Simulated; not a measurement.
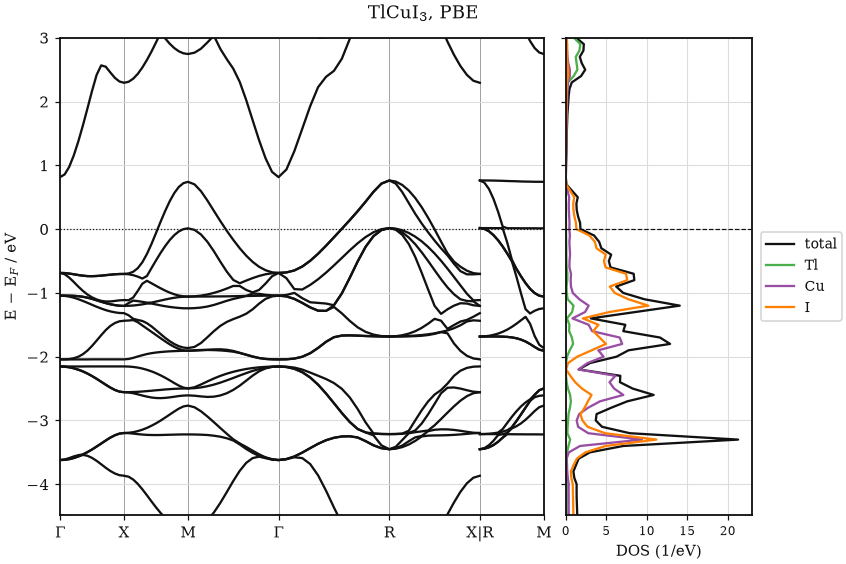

Band structure and density of states. Energies are counted from the Fermi level. The partial curves are projected on Löwdin-orthogonalised atomic shells.

> Which Bravais lattice do the labels of the path belong to?

A simple cubic lattice: the path Γ–X–M–Γ–R–X|R–M runs through the special points of its Brillouin zone.

This input was run:

```
crystal:
  lattice:
    - [5.5463787864, 0.0, 0.0]
    - [0.0, 5.5463787864, 0.0]
    - [0.0, 0.0, 5.5463787864]
  atoms:
    - { symbol: Tl, position: [0.5, 0.5, 0.5] }
    - { symbol: Cu, position: [0.0, 0.0, 0.0] }
    - { symbol: I, position: [0.5, 0.0, 0.0] }
    - { symbol: I, position: [0.0, 0.5, 0.0] }
    - { symbol: I, position: [0.0, 0.0, 0.5] }
basis:
  ecutwfc: 420
kpoints:
  mp_grid: { grid: [8, 8, 8] }
  band_path:
    path:
      - [[0.0, 0.0, 0.0], [0.0, 0.5, 0.0], [0.5, 0.5, 0.0], [0.0, 0.0, 0.0], [0.5, 0.5, 0.5], [0.0, 0.5, 0.0]]
      - [[0.5, 0.5, 0.5], [0.5, 0.5, 0.0]]
    npoints: 14
hamiltonian:
  xc: pbe
scf:
  occupations: { method: gaussian, width: 0.1 }
  n_extra_bands: 12
output:
  forces: true
  stress: true
  eigenvalues: true
  populations: true
  dos: { projected: true, de: 0.02, nscf_kmesh: { grid: [10, 10, 10] } }
  bader: true
  write_density: true
  write_potential: true
  elf: true
  volumetric_format: npy
```

Launched with:
```bash
dft run input.yaml --threads 1 --pin off --max-ram 2560MiB --backend cpu --events-out ev --progress --plain --runs-dir out
```

> Is there a gap at the Fermi level?

A metal: bands cross the Fermi level along this path.

> Where is the tallest peak in the window, and which states make it?

The tallest peak in the window is at −3.3 eV; by projected weight it is I (60 %) and Cu (35 %).

> What is the density of states at the Fermi level?

The density of states at the Fermi level isn't well fixed here: it changes fast, and within 0.3 eV it runs from 1.3 to 4.4 per eV and cell.

The structure is an invented one, so it need not be a known or stable phase. Spin-orbit coupling is left out, which matters for Tl.

The PBE single point behind this (5 atoms in its input) took 2.6 min of wall time on one thread of Arm Neoverse N1, with a peak memory of 0.73 GiB. The host was shared, so the time is rough. The program was a development build.
